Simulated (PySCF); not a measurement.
**C4H3F2N2Si (doublet): density, localisation and related maps**

```tsv
atom	x (Å)	y (Å)	z (Å)
N	-3.9153	0.2298	-1.1702
C	-2.9738	0.2232	-0.5062
Si	-1.5038	0.3998	0.5745
C	0.0459	-0.1955	-0.3842
C	1.2968	0.1921	0.3795
F	1.2525	-0.3188	1.6470
F	1.3571	1.5454	0.5470
C	2.5067	-0.2804	-0.2999
N	3.4103	-0.6773	-0.8715
H	-1.6186	-0.0811	1.9387
H	0.0446	-1.2821	-0.4993
H	0.0988	0.2442	-1.3814
```

Geometry: GFN2-xTB.

Level of theory: UKS B3LYP, pcH-1 on C F H N Si, non-relativistic, mean-field spin-orbit, GIAO in PySCF.

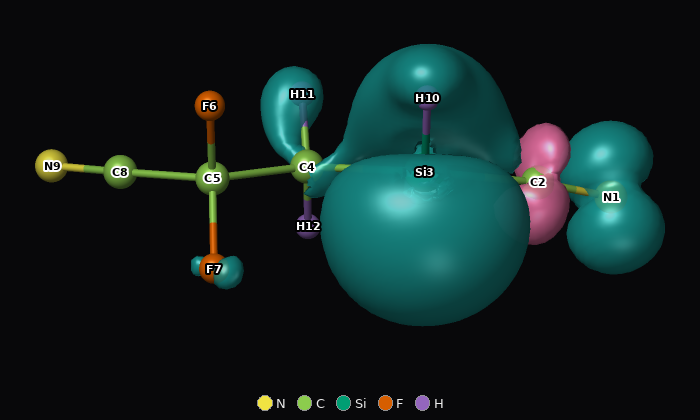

Figure 1. Isosurfaces of the spin density (α minus β) at +0.015 (teal) and −0.015 e/Å³ (pink), seen from one side.

Which atoms carry the spin?

Answer. The unpaired spin (1 electron) lies mostly on Si3 (about 0.7) and N1 (about 0.1), in electrons by Hirshfeld's partition.

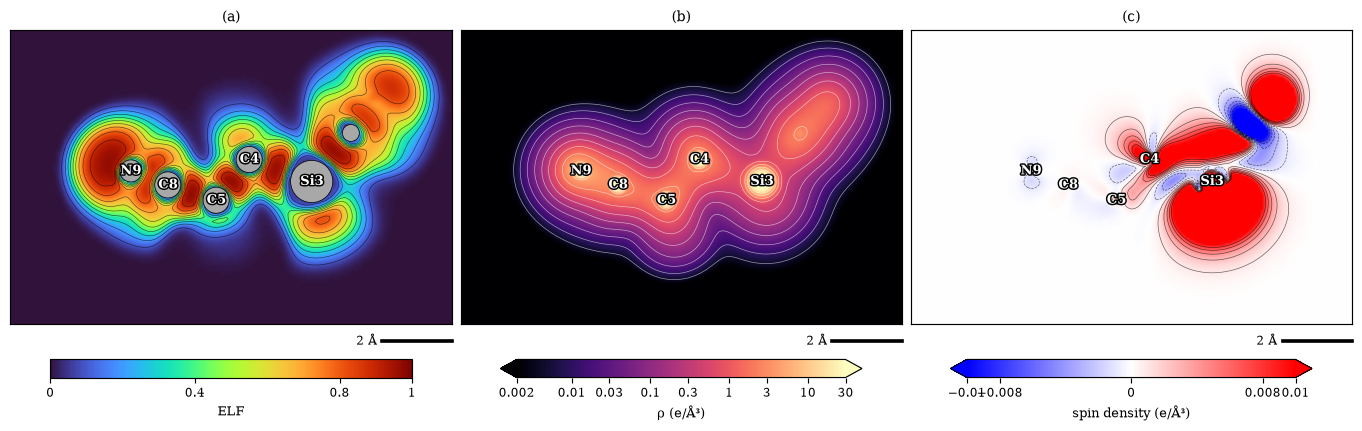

Figure 2. (a) ELF; (b) total electron density; (c) spin density on the plane of atoms C4, C5 and C8. Grey discs cover the atomic cores in the ELF map.

Interpret the plot.

Answer.
- The section cuts through Si, C and N sites.
- C–N (1.14 Å): ρ is about 3.6 e/Å³ halfway; the ELF peaks at about 0.85 between the atoms; a short, multiple covalent bond.
- C–C (1.47 Å): the density is about 1.9 e/Å³ at the midpoint; the ELF peaks at about 0.95 between the atoms: a shared electron pair.
- C–C (1.52 Å): ρ at the midpoint is about 1.7 e/Å³; the ELF peaks at about 0.95 between the atoms, as expected for localised, covalent bonding.
- C–Si (1.92 Å): the density is about 0.89 e/Å³ at the midpoint; the ELF peaks at about 0.95 between the atoms (localised, covalent bonding).
- The ELF also peaks beside N9 and N1, away from the bonds: non-bonding electrons, paired or unpaired.

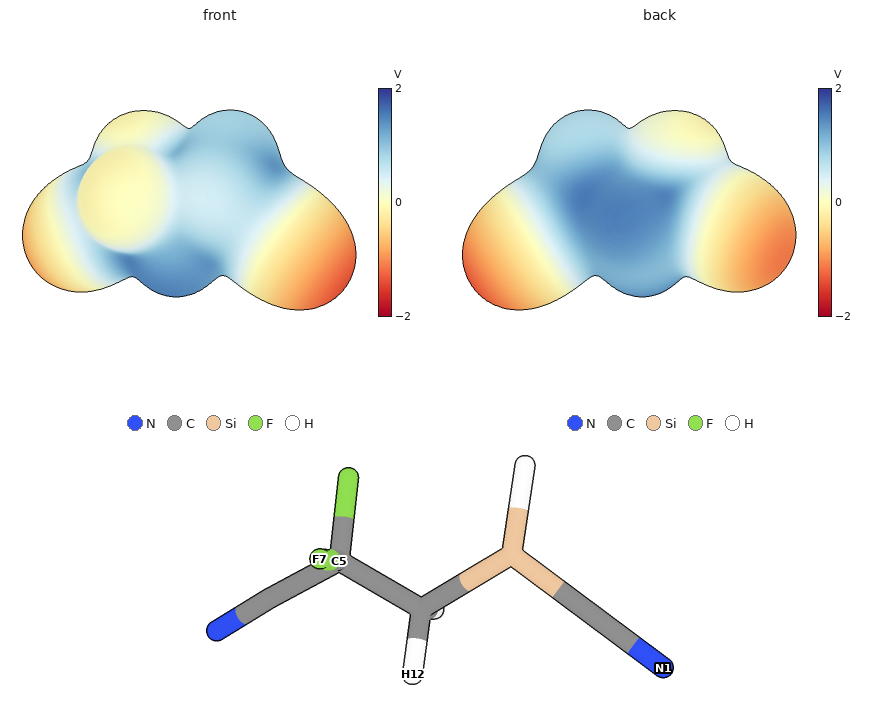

Figure 3. The molecular electrostatic potential painted on the density surface at 0.001 e/bohr³, seen from the front and from behind; the colour scale runs from red (negative) to blue (positive). The bare structure is drawn below in the same view.

Which sites attract a positive test charge, and which a negative one?

Answer. A positive charge is drawn to the negative regions and a negative charge to the positive ones. The most negative region (about −1.3 V) lies over N1, the most positive (about +1.5 V) over the C, H and Si atoms. N1 is a likely acceptor of a hydrogen bond.

The PySCF run behind this (12 atoms in its input) took 96 s of wall time on one thread of Arm Neoverse V1, with a peak memory of 0.96 GiB. The host was shared, so the time is rough.
